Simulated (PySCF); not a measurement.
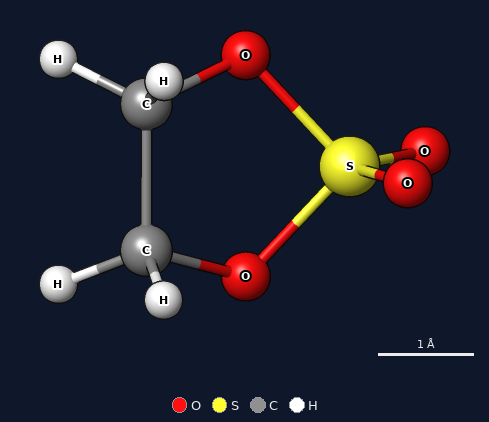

**Figure 1.** The input geometry (ball-and-stick view, seen at a tilt).

**C2H4O4S: geometry relaxation (part 1 of 2)**

System: C2H4O4S, SMILES O=S1(=O)OCCO1.
Method: B3LYP/pcSseg-1 tight geometry optimisation and Hessian, gas phase (PySCF 2.14.0).

The input:
```
{"job": {"xc": "B3LYP", "basis": "pcSseg-1", "grid": 2, "temperatures": [100, 300], "kind": "geom"}, "charge": 0, "multiplicity": 1}
O      2.276863    -1.510442    -0.407512
S      1.347937    -0.592119     0.120336
O      1.682217     0.176677     1.265613
O      0.800194     0.391026    -1.025982
C     -0.449223     0.854441    -0.578060
C     -1.031315    -0.263189     0.337010
O     -0.076518    -1.294855     0.360771
H     -0.314421     1.781730    -0.013012
H     -1.067021     1.036692    -1.459378
H     -1.959263    -0.683141    -0.055871
H     -1.187752     0.113863     1.352230
```

The first line tells a small driver script what to run in PySCF; the rest is the geometry in Å.

Run on 1 CPU thread, shared host.

Launched with:
```bash
OMP_NUM_THREADS=1 python <driver script> task.json out
```

Output:
```
step   0  E = -21158.6581278 eV  max force = 2.14045
step   1  E = -21158.8915930 eV  max force = 0.44353
step   2  E = -21158.9035025 eV  max force = 0.19763
step   3  E = -21158.9049220 eV  max force = 0.20620
step   4  E = -21158.9057626 eV  max force = 0.03920
step   5  E = -21158.9058049 eV  max force = 0.02542
step   6  E = -21158.9060767 eV  max force = 0.03930
step   7  E = -21158.9063452 eV  max force = 0.08840
step   8  E = -21158.9056253 eV  max force = 0.16276
step   9  E = -21158.9068501 eV  max force = 0.11299
step  10  E = -21158.9069771 eV  max force = 0.07912
step  11  E = -21158.9083367 eV  max force = 0.11834
step  12  E = -21158.9066629 eV  max force = 0.34385
step  13  E = -21158.9106849 eV  max force = 0.07119
step  14  E = -21158.9125211 eV  max force = 0.09871
step  15  E = -21158.9089948 eV  max force = 0.54665
step  16  E = -21158.9178598 eV  max force = 0.06946
step  17  E = -21158.9215473 eV  max force = 0.06907
step  18  E = -21158.9106666 eV  max force = 0.61603
step  19  E = -21158.9270447 eV  max force = 0.04707
step  20  E = -21158.9308419 eV  max force = 0.05726
step  21  E = -21158.9218090 eV  max force = 0.58307
step  22  E = -21158.9360202 eV  max force = 0.04918
step  23  E = -21158.9391054 eV  max force = 0.06968
step  24  E = -21158.9302493 eV  max force = 0.53999
step  25  E = -21158.9435168 eV  max force = 0.06646
step  26  E = -21158.9458513 eV  max force = 0.07782
step  27  E = -21158.9398316 eV  max force = 0.52816
step  28  E = -21158.9499606 eV  max force = 0.06533
step  29  E = -21158.9519291 eV  max force = 0.07800
step  30  E = -21158.9466333 eV  max force = 0.38865
step  31  E = -21158.9551464 eV  max force = 0.08161
step  32  E = -21158.9565222 eV  max force = 0.05944
step  33  E = -21158.9548296 eV  max force = 0.37376
step  34  E = -21158.9585434 eV  max force = 0.04940
step  35  E = -21158.9591550 eV  max force = 0.06127
step  36  E = -21158.9595848 eV  max force = 0.11506
step  37  E = -21158.9600390 eV  max force = 0.04478
step  38  E = -21158.9601744 eV  max force = 0.02477
step  39  E = -21158.9602782 eV  max force = 0.01280
step  40  E = -21158.9602851 eV  max force = 0.01333
step  41  E = -21158.9602851 eV  max force = 0.01333
step  42  E = -21158.9602885 eV  max force = 0.00065
harmonic wavenumbers (cm-1): 55.5 231.2 326.1 395.2 435.0 474.7 591.0 611.7 677.3 700.5 912.3 920.6 1030.6 1035.1 1138.7 1164.0 1234.8 1246.4 1357.8 1367.2 1390.7 1497.0 1504.3 3046.5 3052.6 3129.0 3136.9
```

Trajectory as extended XYZ (Å, eV, eV/Å), 20 of the 43 frames kept, from step=0 to step=42:
```
11
Properties=species:S:1:pos:R:3:forces:R:3 step=0 energy=-21158.65813
O     2.2769   -1.5104   -0.4075    1.3950  -1.8216  -1.3360
S     1.3479   -0.5921    0.1203    0.3863  -0.2042   0.0042
O     1.6822    0.1767    1.2656    0.3831   1.5602   2.1404
O     0.8002    0.3910   -1.0260    0.3575   0.2520  -1.0514
C    -0.4492    0.8544   -0.5781   -1.0108   0.6860   0.0936
C    -1.0313   -0.2632    0.3370   -1.0483   0.5984   0.1569
O    -0.0765   -1.2949    0.3608   -0.3405  -1.0852   0.0513
H    -0.3144    1.7817   -0.0130   -0.0624   0.0596  -0.0664
H    -1.0670    1.0367   -1.4594    0.0371   0.0163  -0.0197
H    -1.9593   -0.6831   -0.0559    0.0110  -0.0404   0.0261
H    -1.1878    0.1139    1.3522   -0.1081  -0.0212   0.0009
11
Properties=species:S:1:pos:R:3:forces:R:3 step=2 energy=-21158.90350
O     2.2360   -1.5914   -0.5354   -0.1075   0.1723   0.1390
S     1.4267   -0.6066    0.1544    0.1976  -0.1265  -0.0348
O     1.8956    0.1112    1.3329   -0.0782  -0.0645  -0.1301
O     0.8368    0.4700   -0.9546   -0.0336   0.0291   0.0031
C    -0.4896    0.8795   -0.5758   -0.0069   0.0423  -0.0297
C    -1.0706   -0.2394    0.3416   -0.0136   0.0002   0.0244
O    -0.0628   -1.2587    0.4566   -0.0267  -0.0047   0.0020
H    -0.4403    1.8426   -0.0563    0.0075  -0.0500  -0.0273
H    -1.0496    0.9877   -1.5086    0.0364  -0.0008   0.0536
H    -1.9443   -0.7276   -0.0957    0.0203   0.0130   0.0130
H    -1.3164    0.1433    1.3369    0.0048  -0.0103  -0.0132
11
Properties=species:S:1:pos:R:3:forces:R:3 step=4 energy=-21158.90576
O     2.2515   -1.5826   -0.5172    0.0325  -0.0392  -0.0301
S     1.4207   -0.6079    0.1499   -0.0287   0.0204   0.0000
O     1.8568    0.1226    1.3295    0.0116   0.0239   0.0361
O     0.8327    0.4593   -0.9696   -0.0024   0.0013   0.0016
C    -0.4861    0.8783   -0.5766   -0.0153   0.0140  -0.0189
C    -1.0667   -0.2410    0.3425    0.0107   0.0192   0.0029
O    -0.0679   -1.2706    0.4351    0.0114  -0.0242  -0.0124
H    -0.4237    1.8376   -0.0540    0.0028  -0.0185  -0.0067
H    -1.0530    0.9949   -1.5026    0.0108  -0.0005   0.0163
H    -1.9504   -0.7168   -0.0837   -0.0240  -0.0085  -0.0134
H    -1.2923    0.1369    1.3429   -0.0093   0.0120   0.0247
11
Properties=species:S:1:pos:R:3:forces:R:3 step=7 energy=-21158.90635
O     2.2637   -1.5695   -0.5240   -0.0265   0.0405   0.0307
S     1.4179   -0.6121    0.1531    0.0208   0.0168   0.0177
O     1.8283    0.0894    1.3622   -0.0233  -0.0503  -0.0884
O     0.8478    0.4833   -0.9508   -0.0565   0.0265   0.0638
C    -0.4907    0.8787   -0.5866    0.0091   0.0068  -0.0459
C    -1.0592   -0.2356    0.3468    0.0487   0.0239   0.0086
O    -0.0763   -1.2846    0.3906    0.0056   0.0129  -0.0103
H    -0.4601    1.8510   -0.0821    0.0047  -0.0722  -0.0406
H    -1.0458    0.9616   -1.5254    0.0487  -0.0058   0.0595
H    -1.9687   -0.6899   -0.0468   -0.0197  -0.0074  -0.0113
H    -1.2352    0.1384    1.3591   -0.0119   0.0084   0.0162
11
Properties=species:S:1:pos:R:3:forces:R:3 step=9 energy=-21158.90685
O     2.2730   -1.5588   -0.5263   -0.0356   0.0422   0.0271
S     1.4146   -0.6155    0.1545   -0.0005   0.0414   0.0322
O     1.8037    0.0655    1.3830   -0.0201  -0.0716  -0.1130
O     0.8578    0.5011   -0.9362   -0.0737   0.0260   0.0873
C    -0.4937    0.8783   -0.5935    0.0106   0.0098  -0.0630
C    -1.0533   -0.2315    0.3496    0.0814   0.0248   0.0091
O    -0.0834   -1.2943    0.3573    0.0135   0.0357  -0.0116
H    -0.4861    1.8589   -0.1026    0.0074  -0.0989  -0.0549
H    -1.0392    0.9377   -1.5408    0.0644  -0.0104   0.0824
H    -1.9813   -0.6689   -0.0182   -0.0257  -0.0127  -0.0173
H    -1.1905    0.1382    1.3693   -0.0217   0.0136   0.0217
11
Properties=species:S:1:pos:R:3:forces:R:3 step=11 energy=-21158.90834
O     2.2680   -1.5554   -0.5385   -0.0642   0.0787   0.0594
S     1.4150   -0.6165    0.1575    0.0749  -0.0074  -0.0003
O     1.8110    0.0421    1.3957   -0.0298  -0.0580  -0.1183
O     0.8653    0.5183   -0.9173   -0.0889   0.0458   0.0828
C    -0.4970    0.8784   -0.5970    0.0171   0.0148  -0.0647
C    -1.0509   -0.2277    0.3511    0.0550   0.0457  -0.0010
O    -0.0845   -1.2909    0.3513    0.0112  -0.0196  -0.0116
H    -0.5104    1.8648   -0.1174    0.0113  -0.1047  -0.0616
H    -1.0322    0.9177   -1.5515    0.0723  -0.0063   0.0867
H    -1.9828   -0.6626   -0.0086   -0.0389  -0.0146  -0.0210
H    -1.1798    0.1425    1.3709   -0.0200   0.0256   0.0499
11
Properties=species:S:1:pos:R:3:forces:R:3 step=13 energy=-21158.91068
O     2.2736   -1.5449   -0.5421    0.0101  -0.0205  -0.0369
S     1.4129   -0.6193    0.1569   -0.0680   0.0712   0.0554
O     1.7945    0.0210    1.4078   -0.0011  -0.0420  -0.0452
O     0.8723    0.5372   -0.8999   -0.0330  -0.0051   0.0630
C    -0.4990    0.8764   -0.6016    0.0049   0.0154  -0.0462
C    -1.0470   -0.2234    0.3543    0.0541   0.0012   0.0259
O    -0.0906   -1.2982    0.3262    0.0135   0.0541  -0.0094
H    -0.5327    1.8675   -0.1369    0.0000  -0.0559  -0.0320
H    -1.0210    0.8956   -1.5624    0.0300  -0.0156   0.0464
H    -1.9931   -0.6452    0.0133   -0.0027  -0.0027  -0.0070
H    -1.1480    0.1440    1.3805   -0.0077  -0.0001  -0.0139
11
Properties=species:S:1:pos:R:3:forces:R:3 step=15 energy=-21158.90899
O     2.2487   -1.5126   -0.6216   -0.1654   0.2047   0.2154
S     1.4152   -0.6294    0.1737    0.2964   0.0465   0.1215
O     1.8230   -0.1322    1.4895   -0.1677  -0.1859  -0.5466
O     0.9196    0.6542   -0.7689   -0.4684   0.0132   0.2433
C    -0.5179    0.8748   -0.6245    0.0605   0.1820  -0.1835
C    -1.0334   -0.1964    0.3671   -0.0251   0.0851  -0.0624
O    -0.1041   -1.2877    0.2743    0.0222   0.0362   0.0204
H    -0.6903    1.9015   -0.2443    0.1424  -0.4485  -0.2112
H    -0.9651    0.7581   -1.6314    0.2569   0.0490   0.4172
H    -2.0111   -0.5919    0.0834    0.0387   0.0127   0.0165
H    -1.0630    0.1723    1.3988    0.0095   0.0049  -0.0306
11
Properties=species:S:1:pos:R:3:forces:R:3 step=18 energy=-21158.91067
O     2.2297   -1.4785   -0.6741   -0.1441   0.1807   0.1609
S     1.4132   -0.6333    0.1778    0.2848   0.1217   0.2341
O     1.8370   -0.2304    1.5212   -0.1867  -0.1704  -0.6160
O     0.9354    0.7370   -0.6621   -0.6127  -0.1483   0.2076
C    -0.5261    0.8667   -0.6355    0.1077   0.2980  -0.2172
C    -1.0287   -0.1763    0.3752   -0.0975   0.0181  -0.0301
O    -0.1158   -1.2817    0.2410    0.0241   0.1247   0.0745
H    -0.7820    1.9022   -0.3263    0.2215  -0.5163  -0.2069
H    -0.9044    0.6642   -1.6613    0.2687   0.1003   0.5137
H    -2.0266   -0.5543    0.1292    0.1315   0.0290   0.0356
H    -1.0099    0.1951    1.4110    0.0026  -0.0374  -0.1563
11
Properties=species:S:1:pos:R:3:forces:R:3 step=20 energy=-21158.93084
O     2.2374   -1.5002   -0.6369   -0.0065   0.0006  -0.0210
S     1.4141   -0.6278    0.1709   -0.0038   0.0358   0.0275
O     1.8356   -0.1490    1.4785   -0.0036  -0.0257  -0.0318
O     0.9114    0.6718   -0.7338   -0.0463   0.0024   0.0573
C    -0.5162    0.8692   -0.6227    0.0033   0.0383  -0.0420
C    -1.0371   -0.1911    0.3684   -0.0171   0.0000  -0.0001
O    -0.1060   -1.2827    0.2802    0.0028   0.0077   0.0050
H    -0.6982    1.8878   -0.2653    0.0108  -0.0561  -0.0399
H    -0.9374    0.7399   -1.6254    0.0356  -0.0109   0.0509
H    -2.0128   -0.5888    0.0840    0.0123   0.0101   0.0118
H    -1.0691    0.1816    1.3984    0.0126  -0.0021  -0.0175
11
Properties=species:S:1:pos:R:3:forces:R:3 step=22 energy=-21158.93602
O     2.2262   -1.4858   -0.6621   -0.0192   0.0125  -0.0006
S     1.4138   -0.6285    0.1738    0.0149   0.0120   0.0069
O     1.8481   -0.1863    1.4897   -0.0007  -0.0255  -0.0336
O     0.9157    0.7010   -0.6912   -0.0492   0.0055   0.0486
C    -0.5187    0.8663   -0.6268    0.0109   0.0173  -0.0212
C    -1.0371   -0.1841    0.3712   -0.0240   0.0006   0.0016
O    -0.1095   -1.2788    0.2753    0.0004   0.0169   0.0105
H    -0.7300    1.8874   -0.2965    0.0056  -0.0307  -0.0309
H    -0.9128    0.7055   -1.6358    0.0303  -0.0129   0.0354
H    -2.0177   -0.5782    0.0977    0.0233   0.0109   0.0132
H    -1.0562    0.1921    1.4009    0.0077  -0.0066  -0.0299
11
Properties=species:S:1:pos:R:3:forces:R:3 step=24 energy=-21158.93025
O     2.1678   -1.4342   -0.7694   -0.2430   0.2797   0.2966
S     1.4171   -0.6306    0.1849    0.3782   0.0350   0.0791
O     1.9269   -0.3350    1.5234   -0.1920  -0.1020  -0.5400
O     0.9301    0.8194   -0.5124   -0.5211  -0.2250   0.0685
C    -0.5274    0.8552   -0.6388    0.1543   0.2567  -0.1926
C    -1.0424   -0.1562    0.3816   -0.0259   0.0117  -0.0391
O    -0.1199   -1.2554    0.2788    0.0371  -0.0131   0.0622
H    -0.8576    1.8869   -0.4193    0.2092  -0.3733  -0.1158
H    -0.8067    0.5699   -1.6739    0.1891   0.1303   0.4211
H    -2.0317   -0.5471    0.1358    0.0206  -0.0096  -0.0004
H    -1.0345    0.2378    1.4055   -0.0066   0.0097  -0.0396
```

Cost: the PySCF run behind this (11 atoms in its input) took 27 min of wall time on one thread of Intel Xeon Platinum 8488C, with a peak memory of 0.65 GiB. The machine was shared with other jobs, which can slow a run.
